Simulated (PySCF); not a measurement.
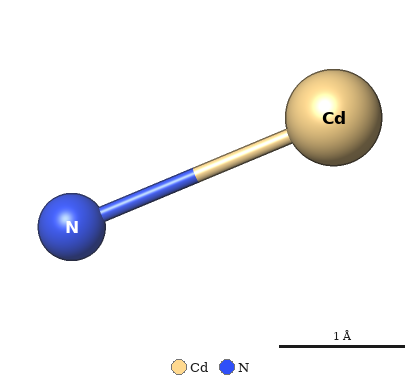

A diatomic species, drawn at its r2SCAN/3-21G (UKS) bond length. State: charge +1, triplet. Singly occupied orbitals: π↑↑. Program: PySCF 2.14.0; non-relativistic.

Give the equilibrium distance, the harmonic wavenumber and the dissociation energy to ground-configuration atoms with PBE/3-21G (UKS); PBE0/3-21G (UKS); r2SCAN/3-21G (UKS).

The species is CdN⁺.

| level | r_e (Å) | ω_e (cm⁻¹) | D_e (eV) |
| --- | --- | --- | --- |
| PBE/3-21G (UKS) | 2.237 | 398 | 1.26 |
| PBE0/3-21G (UKS) | 2.289 | 337 | 0.85 |
| r2SCAN/3-21G (UKS) | 2.287 | 346 | 0.93 |

The determinant isn't a pure spin state (⟨S²⟩ up to 2.46).
